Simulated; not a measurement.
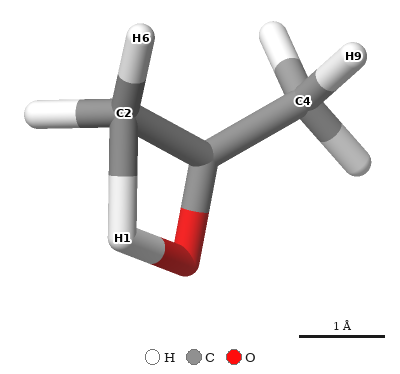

Starting structure of C₃H₆O. A stick model, seen at a tilt.

The reaction that was planned forms H1–O5 and breaks H1–C2 (atoms numbered from 1 in input order).

These are results of RKS PBE0-D4/def2-TZVP, not measurements.

The input:
```yaml
crystal:
  periodic: [false, false, false]
  atoms:
    - {symbol: H, position_ang: [-0.100149, 1.405539, -1.164622]}
    - {symbol: C, position_ang: [0.803763, 1.080174, -0.036613]}
    - {symbol: C, position_ang: [-0.165930, 0.075588, -0.303326]}
    - {symbol: C, position_ang: [-0.570958, -1.100257, 0.508996]}
    - {symbol: O, position_ang: [-0.753109, 0.348242, -1.405835]}
    - {symbol: H, position_ang: [1.152543, 1.305951, 0.976942]}
    - {symbol: H, position_ang: [1.613279, 1.058220, -0.781189]}
    - {symbol: H, position_ang: [0.257593, -1.822636, 0.567882]}
    - {symbol: H, position_ang: [-0.770811, -0.768160, 1.539531]}
    - {symbol: H, position_ang: [-1.466223, -1.582660, 0.098135]}
basis:
  gaussian: {orbitals: def2-TZVP}
hamiltonian: {xc: pbe0, dispersion: d4}
saddle:
  f_tol: 0.01
  max_steps: 50
  order_check: false
  mode_guess:
    - [-0.4432, -0.4032, -0.4726]
    - [0.1380, -0.1792, 0.2460]
    - [0.1338, 0.1122, 0.1868]
    - [-0.0123, 0.0311, -0.0043]
    - [0.2023, 0.3645, -0.0386]
    - [0.1024, -0.0879, 0.1222]
    - [-0.0903, 0.1443, -0.0351]
    - [-0.0154, 0.0108, -0.0070]
    - [-0.0082, -0.0074, 0.0061]
    - [-0.0071, 0.0147, -0.0035]
```

Question: Where does the saddle-point search end?

Answer: The atom that moves furthest after the best rigid fit is H9 (0.13 Å). Largest moves by element: H 0.13 Å, O 0.07 Å, C 0.03 Å. Some distances before and after: C2–H6 1.095 → 1.085 Å, C2–C3 1.421 → 1.416 Å, H1–O5 1.266 → 1.271 Å, C3–C4 1.485 → 1.481 Å. The search converged after 15 steps with a largest force component of 0.0008 eV/Å and a curvature of −27.63 eV/Å² along the mode that it followed.

Final geometry:

```xyz
10

H    -0.0781    1.3828   -1.1957
C     0.7815    1.0901   -0.0279
C    -0.1592    0.0688   -0.3060
C    -0.5719   -1.0942    0.5125
O    -0.7060    0.3052   -1.4389
H     1.0720    1.3473    0.9858
H     1.6195    1.0646   -0.7263
H     0.2079   -1.8599    0.4631
H    -0.6477   -0.7923    1.5594
H    -1.5181   -1.5125    0.1738
```

After the run, drawn alike:

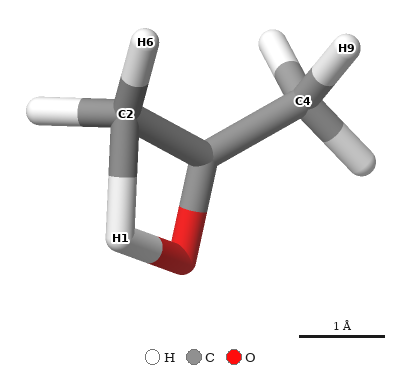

Cost: the run behind this (10 atoms in its input) took 54 s (wall time) on 4 threads (processor not recorded). The program was a development build.
